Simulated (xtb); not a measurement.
**CH5BClNO (SMILES NB(Cl)CO): GFN0-xTB**

Aim: the vertical singlet–triplet gap of CH5BClNO at GFN0-xTB, from 2 runs. 

The calculation is run with xtb 6.7.1.

24 further runs of the same task are left out: 24 set aside as unsound or not needed.

**1. The molecule**

CH5BClNO: 10 atoms, total charge 0, spin state singlet. As SMILES, `NB(Cl)CO`. The shape is that of a PBE0-D4/def2-TZVP optimisation. This is a higher conformer, about 10 kJ/mol above the lowest found by a separate search.

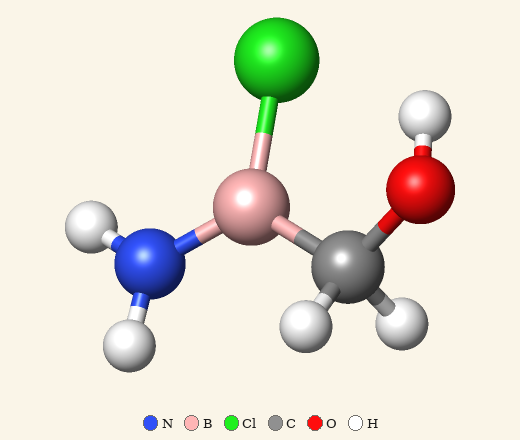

Viewed from a chosen angle; nitrogen blue, boron pink, chlorine green, carbon grey, oxygen red, hydrogen white.

**2. Energy and forces at GFN0-xTB**

File struc.tmol:

```
$coord
     -2.799251308408      1.455278088574      0.498509751676  n
     -0.247932067551      0.866061482916      0.515139341573  b
      1.848908040334      2.893926587252      2.203798606539  cl
      0.916139225219     -1.445262540114     -0.962248542659  c
      3.258832701917     -2.350630326422     -0.057069728964  o
     -3.515646482254      2.995971797982      1.349075480370  h
     -4.089556306303      0.371520156101     -0.380212896275  h
     -0.410826459494     -3.036033991824     -0.935792376915  h
      1.077143891037     -0.886281552449     -2.967247960887  h
      4.119225006459     -0.961303679597      0.741150586078  h
$end
```

Launch:

```
$ xtb --grad --gfn0 --chrg 0 -- struc.tmol | tee run.log
```

Log, cut to the lines that bear on the results:

```text
* xtb version 6.7.1
[...]
[WARNING] Please study the warnings concerning your input carefully
-1- prog_main_parseArguments: The use of '--gfn0' is discouraged, please use '--gfn 0' next time
########################################################################
[...]
          :  # basis functions                  36          :
[...]
          :  # electrons                        30          :
[...]
 Zeroth order Hamiltonian       ...        0 min,  0.000 sec ( 11.693%)
[...]
         ::                     SUMMARY                     ::
         :::::::::::::::::::::::::::::::::::::::::::::::::::::
         :: total energy             -16.765921383719 Eh    ::
         :: gradient norm              0.030073163567 Eh/a0 ::
         :: HOMO-LUMO gap              5.344322544302 eV    ::
         ::.................................................::
         :: H0 energy                -16.781370456656 Eh    ::
         :: repulsion energy           0.149260279193 Eh    ::
         :: electrostat energy        -0.098032556789 Eh    ::
         :: -> Gsolv                   0.000000000000 Eh    ::
         ::    -> Gsasa                0.000000000000 Eh    ::
         ::    -> Gshift               0.000000000000 Eh    ::
         :: dispersion energy         -0.002428548229 Eh    ::
         :: short-range corr.         -0.033350101238 Eh    ::
         :: add. restraining           0.000000000000 Eh    ::
         :: total charge               0.000000000000 e     ::
         :::::::::::::::::::::::::::::::::::::::::::::::::::::
[...]
        15        2.0000           -0.4109379             -11.1822 (HOMO)
        16                         -0.2145377              -5.8379 (LUMO)
[...]
     #   Z          covCN         q      C6AA      α(0)
     1   7 n        2.576    -1.033    52.360    10.832
     2   5 b        2.560     0.188    32.532     9.460
     3  17 cl       0.840    -0.156   101.984    15.437
     4   6 c        3.600     0.144    20.910     6.681
     5   8 o        1.655    -0.520    23.144     6.507
     6   1 h        0.860     0.434     0.421     1.017
     7   1 h        0.860     0.400     0.478     1.083
     8   1 h        0.924     0.107     1.724     2.054
     9   1 h        0.922     0.090     1.883     2.146
    10   1 h        0.805     0.345     0.600     1.217
[...]
     #   Z sym  total        # sym  WBO       # sym  WBO       # sym  WBO
 ---------------------------------------------------------------------------
     1   7 n    3.137 --     2 b    1.172     7 h    0.960     6 h    0.959
     2   5 b    3.006 --     1 n    1.172     4 c    0.937     3 cl   0.849
     3  17 cl   0.967 --     2 b    0.849
     4   6 c    3.893 --     5 o    0.999     8 h    0.969     9 h    0.958
                             2 b    0.937
     5   8 o    2.046 --     4 c    0.999    10 h    0.970
     6   1 h    0.977 --     1 n    0.959
     7   1 h    0.970 --     1 n    0.960
     8   1 h    1.004 --     4 c    0.969
     9   1 h    1.002 --     4 c    0.958
    10   1 h    1.006 --     5 o    0.970
 ---------------------------------------------------------------------------
[...]
          | TOTAL ENERGY              -16.765921383719 Eh   |
          | GRADIENT NORM               0.030073163567 Eh/α |
          | HOMO-LUMO GAP               5.344322544302 eV   |
           -------------------------------------------------
[...]
```

Standard error:

```text
normal termination of xtb
```

Wall time 0.047 s (1 thread of Intel Xeon Platinum 8488C (Sapphire Rapids), shared host).

**3. The triplet at the same level**

File input.xyz:

```xyz
10
start
N     -1.48130     0.77010     0.26380
B     -0.13120     0.45830     0.27260
Cl     0.97840     1.53140     1.16620
C      0.48480    -0.76480    -0.50920
O      1.72450    -1.24390    -0.03020
H     -1.86040     1.58540     0.71390
H     -2.16410     0.19660    -0.20120
H     -0.21740    -1.60660    -0.49520
H      0.57000    -0.46900    -1.57020
H      2.17980    -0.50870     0.39220
```

Launch:

```
$ xtb input.xyz -c 0 -u 2 --grad --gfn 0 --parallel 1 > input.out
```

Log, cut to the lines that bear on the results:

```text
* xtb version 6.7.1
[...]
          :  # basis functions                  36          :
[...]
          :  # electrons                        30          :
[...]
 Zeroth order Hamiltonian       ...        0 min,  0.000 sec ( 12.446%)
[...]
         ::                     SUMMARY                     ::
         :::::::::::::::::::::::::::::::::::::::::::::::::::::
         :: total energy             -16.569521144375 Eh    ::
         :: gradient norm              0.114800435112 Eh/a0 ::
         :: HOMO-LUMO gap              1.017675097773 eV    ::
         ::.................................................::
         :: H0 energy                -16.584970217316 Eh    ::
         :: repulsion energy           0.149260279197 Eh    ::
         :: electrostat energy        -0.098032556789 Eh    ::
         :: -> Gsolv                   0.000000000000 Eh    ::
         ::    -> Gsasa                0.000000000000 Eh    ::
         ::    -> Gshift               0.000000000000 Eh    ::
         :: dispersion energy         -0.002428548229 Eh    ::
         :: short-range corr.         -0.033350101238 Eh    ::
         :: add. restraining           0.000000000000 Eh    ::
         :: total charge              -0.000000000000 e     ::
         :::::::::::::::::::::::::::::::::::::::::::::::::::::
[...]
        16        1.0000           -0.2145377              -5.8379 (HOMO)
        17                         -0.1771388              -4.8202 (LUMO)
[...]
     #   Z          covCN         q      C6AA      α(0)
     1   7 N        2.576    -1.033    52.360    10.832
     2   5 B        2.560     0.188    32.532     9.460
     3  17 Cl       0.840    -0.156   101.984    15.437
     4   6 C        3.600     0.144    20.910     6.681
     5   8 O        1.655    -0.520    23.144     6.507
     6   1 H        0.860     0.434     0.421     1.017
     7   1 H        0.860     0.400     0.478     1.083
     8   1 H        0.924     0.107     1.724     2.054
     9   1 H        0.922     0.090     1.883     2.146
    10   1 H        0.805     0.345     0.600     1.217
[...]
          | TOTAL ENERGY              -16.569521144375 Eh   |
          | GRADIENT NORM               0.114800435112 Eh/α |
          | HOMO-LUMO GAP               1.017675097773 eV   |
           -------------------------------------------------
[...]
```

Standard error:

```text
normal termination of xtb
```

Wall time 0.056 s (1 thread of Intel Xeon Platinum 8488C (Sapphire Rapids), shared host).

**4. What came out**

At GFN0-xTB:

```
                                        quantity         value
                           singlet: total energy  -16.76592 Eh
                          singlet: dipole moment        3.25 D
                            singlet: HOMO energy     -11.18 eV
                            singlet: LUMO energy      -5.84 eV
                          singlet: HOMO–LUMO gap       5.34 eV
                      singlet: dispersion energy  -6.38 kJ/mol
               singlet: largest force on an atom    0.906 eV/Å
         singlet: mean polarisability (D4 model)    56.4 bohr³
                           triplet: total energy  -16.56952 Eh
                          triplet: dipole moment        8.05 D
            triplet: HOMO energy (partly filled)      -5.84 eV
                            triplet: LUMO energy      -4.82 eV
                      triplet: dispersion energy  -6.38 kJ/mol
               triplet: largest force on an atom    4.023 eV/Å
         triplet: mean polarisability (D4 model)    56.4 bohr³
vertical energy of the triplet above the singlet      5.344 eV
```

In words: The method runs without spin polarisation, so open shells lack the exchange term that lowers high spin: such gaps come out too high and can have the wrong sign. The largest force (singlet) is 0.91 eV/Å: the shape isn't a stationary point for this species at this level. At this shape the triplet lies 5.34 eV (516 kJ/mol) above the singlet.
